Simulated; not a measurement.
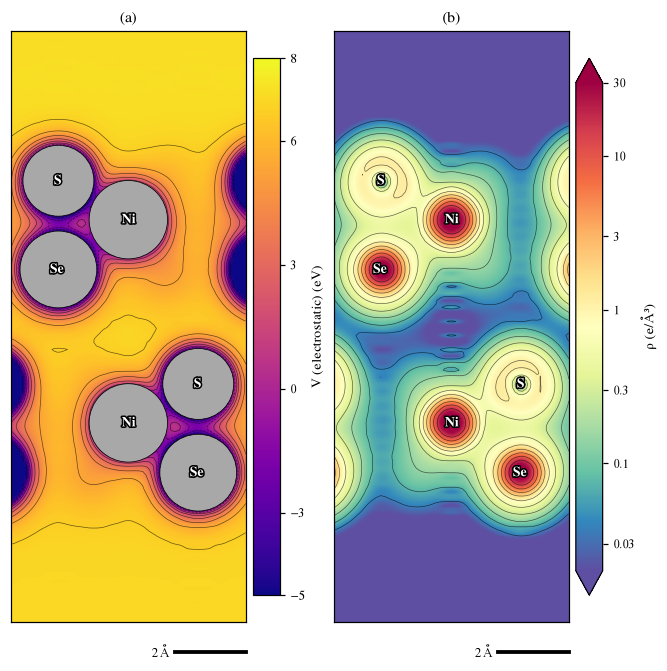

Figure. NiSeS (slab). (a) electrostatic potential energy of an electron; (b) valence electron density on the (110) plane of the calculation cell, a cut from vacuum to vacuum. Grey discs cover the atomic cores in the potential map.

Not relaxed (largest force 0.4 eV/Å); computed without spin polarisation.

These are results of DFT PBE+D3(BJ), scalar-relativistic, plane waves, PAW, not measurements.

```yaml
crystal:
  lattice:
    - [3.40624, 0.00000, 0.00000]
    - [-1.70312, 2.94989, 0.00000]
    - [0.00000, 0.00000, 22.49041]
  atoms:
    - { symbol: Ni, position: [0.00000, 0.00000, 0.26230] }
    - { symbol: S, position: [0.33333, 0.66667, 0.31103] }
    - { symbol: Se, position: [0.33333, 0.66667, 0.20009] }
    - { symbol: Ni, position: [0.00000, 0.00000, 0.51642] }
    - { symbol: S, position: [0.66667, 0.33333, 0.56515] }
    - { symbol: Se, position: [0.66667, 0.33333, 0.45420] }
```

**Read the bonding off the picture.**

- The plane passes through Ni, S and Se nuclei.
- Ni–S (2.25 Å): the density is about 0.61 e/Å³ at the midpoint.
- Ni–Se (2.41 Å): ρ is about 0.49 e/Å³ halfway.
- Se–S (2.50 Å): the density is about 0.47 e/Å³ at the midpoint.
- The density dies away to nearly zero in the vacuum.
- Outside the cores the potential energy rises away from the atoms and is highest in the vacuum; its zero is arbitrary.

**Metal or insulator at this level of theory?**

It is gapless in this calculation (a metal or semimetal).

Run time: the PBE+D3(BJ) single point behind this (6 atoms in its input) took 14 s (wall time) on one thread of Intel Xeon 6975P-C (Granite Rapids), with a peak memory of 0.56 GiB. Launch command: `dft run input.yaml --threads 1 --pin off --max-ram 3072MiB --backend cpu --events-out ev --progress --plain --runs-dir out`. The host was shared with other jobs. The program was a development build.
